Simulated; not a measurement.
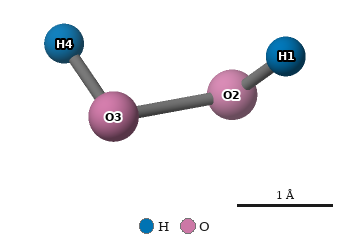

This is the input geometry for a relaxation of H2O2. A ball-and-stick model, seen face on.

It is one of the separated reactants of a reaction.

The calculation used RKS PBE0-D4/def2-TZVP.

The input:
```yaml
crystal:
  periodic: [false, false, false]
  atoms:
    - {symbol: H, position_ang: [0.578251, 0.708157, 1.418334]}
    - {symbol: O, position_ang: [0.271621, 0.876046, 0.512420]}
    - {symbol: O, position_ang: [1.441402, 1.192550, -0.226895]}
    - {symbol: H, position_ang: [1.619614, 0.334443, -0.673140]}
basis:
  gaussian: {orbitals: def2-TZVP}
hamiltonian: {xc: pbe0, dispersion: d4}
relax: {f_tol: 0.005, max_steps: 200}
```

Run as
```bash
dft run in.yaml --threads 8 --pin off --events-out ev --progress --plain --max-ram 19148MiB
```

**Predict the outcome.**

The atom that moves furthest after the best rigid fit is O3 (0.065 Å). By element the largest moves are O 0.065 Å, H 0.054 Å. Near-neighbour distances that change, for instance: O3–H4 0.983 → 0.965 Å, H1–O2 0.971 → 0.965 Å, O2–O3 1.420 → 1.426 Å. Bond angles that change, for instance: H1–O2–O3 105.3° → 101.1°. The energy falls by 2.73 kJ/mol in 5 geometry steps. The largest force component goes from 0.87 to 0.0012 eV/Å.

Step by step:

```csv
step,"E − E(0), kJ/mol","largest force component, eV/Å"
0,0.00,0.8656
1,-2.16,0.2781
2,-2.67,0.0696
3,-2.72,0.0222
4,-2.73,0.0078
5,-2.73,0.0012
```

Final geometry:

```xyz
4

H     0.5785    0.7618    1.4160
O     0.2627    0.8258    0.5065
O     1.4679    1.1580   -0.1789
H     1.6017    0.3656   -0.7129
```

The end point in the same view:

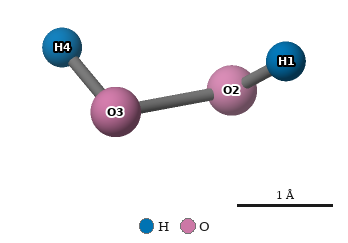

The PBE0-D4/def2-TZVP relaxation behind this (4 atoms in its input) needed 3 s on 8 threads of Intel Xeon at 2.5 GHz. The host was shared, so the time is rough. The program was a development build.
